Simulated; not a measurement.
## Mo⁴⁺: atomic calculation

The molybdenum ion Mo⁴⁺ in the configuration [Kr] 4d1.5 4f0.5. Computed at this level: scalar-relativistic Kohn-Sham, PBEsol, spin-unpolarised, spherical densities, finite nucleus (the in-house radial solver).

## Input
```
Z 42
configuration [Kr] 4d1.5 4f0.5
relativity scalar-relativistic
functional pbe_sol,pbe_sol
spin unpolarised
nucleus finite rms 4.4091 fm
c 137.035999084
```

Energies in input and log are in hartree, lengths in bohr (the nuclear radius in fm).

## Log
```
1s      1   2.0000        -729.91850012
2s      1   2.0000        -104.77256687
2p      1   6.0000         -93.89147467
3s      1   2.0000         -19.41301579
3p      1   6.0000         -15.84774003
3d      1  10.0000         -10.04517381
4s      1   2.0000          -4.19103997
4p      1   6.0000          -3.20754761
4d      1   1.5000          -1.78262585
4f      1   0.5000          -0.70980687
Etot -4042.599377293406
Ekin 4168.05926285368
Encl -9673.389576944286
Eh 1582.3517767081885
Exc -119.62083991098802
err 9.048216239074112e-10
it 15
```

## Orbitals

| orbital | occupation | energy (eV) | ⟨r⟩ (bohr) | outer maximum (bohr) |
| --- | --- | --- | --- | --- |
| 1s | 2 | −19862.1 | 0.03518 | 0.0229 |
| 2s | 2 | −2851.0 | 0.1538 | 0.130 |
| 2p | 6 | −2554.9 | 0.1340 | 0.104 |
| 3s | 2 | −528.255 | 0.4290 | 0.384 |
| 3p | 6 | −431.239 | 0.4306 | 0.377 |
| 3d | 10 | −273.343 | 0.4148 | 0.322 |
| 4s | 2 | −114.044 | 1.083 | 0.981 |
| 4p | 6 | −87.282 | 1.186 | 1.06 |
| 4d | 1.5 | −48.508 | 1.493 | 1.26 |
| 4f | 0.5 | −19.315 | 2.892 | 2.45 |

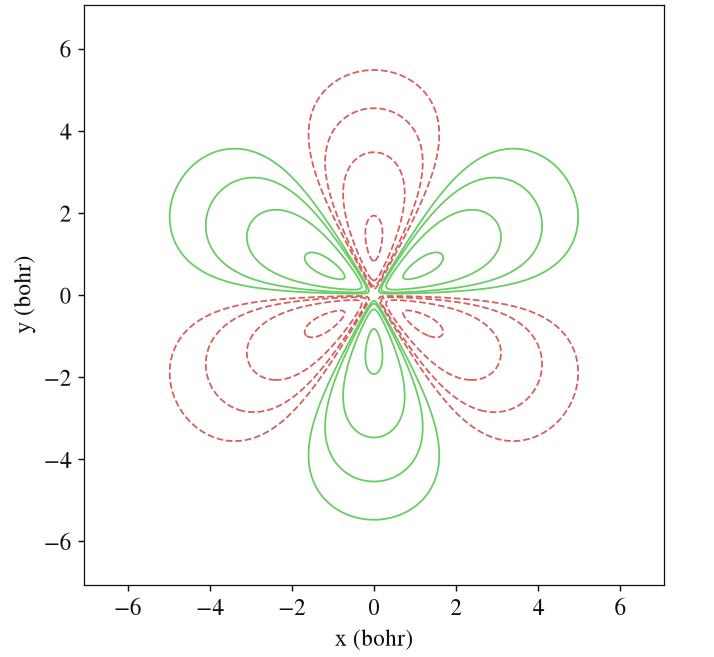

**Figure 1.** One occupied orbital is shown. In the xy plane through the nucleus, contours of ψ are drawn, solid for positive and dashed for negative values, each about twice the one before. The radial function comes from the spherical calculation and is multiplied by a real spherical harmonic; the overall sign is chosen so that the largest lobe of P(r) is positive; at the scalar-relativistic level it is the large component. It is 4f(y(3x²−y²)). It has three nodal planes that hold the z axis and no radial node. The maximum of P² lies at 2.45 bohr, ⟨r⟩ = 2.89 bohr, 90 % of the charge lies within 4.49 bohr, and the eigenvalue is −19.3 eV, with 0.5 electrons in the shell.

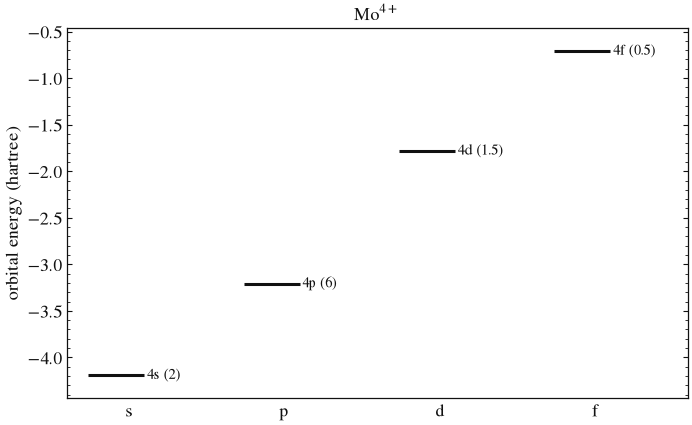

**Figure 2.** The outer levels are drawn (occupations in brackets). The highest occupied level is 4f at −0.710 hartree. The highest 3 occupied levels, from the top down, are 4f (−0.710 hartree), 4d (−1.78 hartree), 4p (−3.21 hartree).

## Summary

| quantity | value |
| --- | --- |
| outcome | converged |
| total energy | −4042.5994 hartree |
| kinetic energy | 4168.0593 hartree |
| electron–nucleus energy | −9673.3896 hartree |
| Hartree energy | 1582.3518 hartree |
| exchange–correlation energy | −119.620840 hartree |
| radius at density 0.001 e/bohr³ | 3.47 bohr |
| SCF iterations | 15 |
| hardware | 1 CPU thread, shared host |

Cost: the run behind this needed 0.14 s on one thread (processor not recorded).
